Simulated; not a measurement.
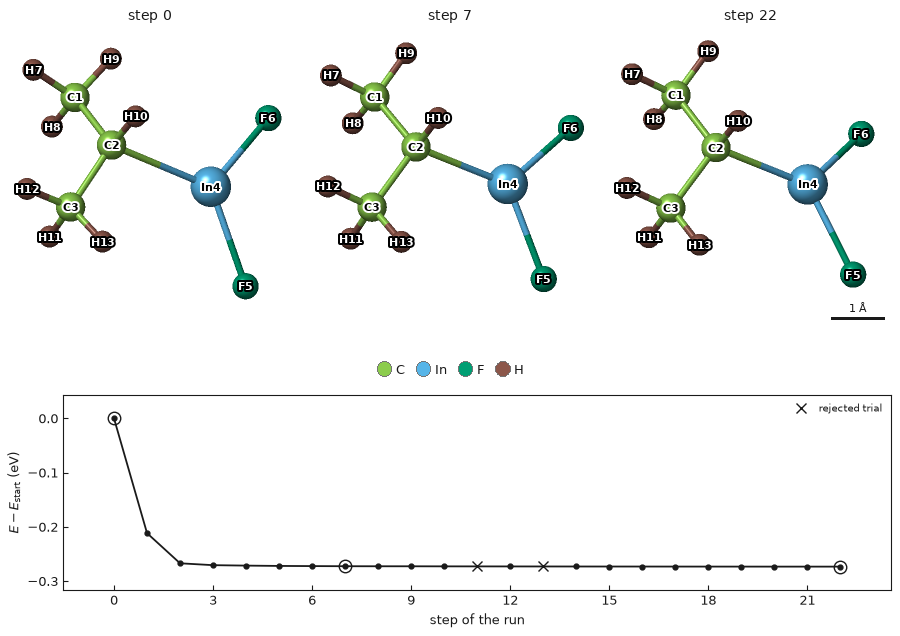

Frames of a relaxation of C3H7F2In, marked on the history of the run. The picture is a ball-and-stick view, seen at a tilt.

The start comes from GFN2-xTB.

Theory: RKS PBE0-D4/def2-TZVP. Settings: force threshold 0.005 eV/Å; at most 150 steps.

Question: What happens along the run?

Answer: F6 moves most after the best rigid fit: 0.42 Å. Largest moves by element: F 0.42 Å, H 0.21 Å, C 0.12 Å, In 0.08 Å. Near-neighbour distances that change, for instance: C2–In4 2.343 → 2.158 Å, In4–F5 2.022 → 1.949 Å, C1–C2 1.501 → 1.521 Å. Among the angles between lasting bonds that change: C2–In4–F6 118.1° → 126.7°, F5–In4–F6 114.2° → 106.4°, C1–C2–In4 106.4° → 111.1°. After 20 accepted moves (22 points after the start) the energy has fallen by 0.273 eV. The largest force component goes from 1.2 to 0.0036 eV/Å. The line search rejected the trial steps at points 11, 13 of the run, counted from 0. The forces were under the threshold at step 7 (counted from 0), but the run went on from there. The run took 2.3 min on 4 threads of Arm Neoverse V1, on a shared host. From step 0 to 7: F6 moves most (0.19 Å), energy −0.272 eV. From step 7 to 22: F5 moves most (0.34 Å), energy −0.001 eV.

```tsv
step	E − E(0), eV	largest force component, eV/Å	note
0	0.0000	1.2156	
1	-0.2114	0.6161	
2	-0.2669	0.1821	
3	-0.2704	0.0603	
4	-0.2712	0.0257	
5	-0.2718	0.0205	
6	-0.2721	0.0390	
7	-0.2723	0.0031	
8	-0.2724	0.0070	
9	-0.2725	0.0053	
10	-0.2726	0.0174	
11	-0.2726	0.0703	rejected
12	-0.2727	0.0216	
13	-0.2727	0.0714	rejected
14	-0.2729	0.0200	
15	-0.2729	0.0248	
16	-0.2729	0.0397	
17	-0.2730	0.0259	
18	-0.2730	0.0117	
19	-0.2730	0.0014	
20	-0.2731	0.0047	
21	-0.2731	0.0086	
22	-0.2731	0.0036
```
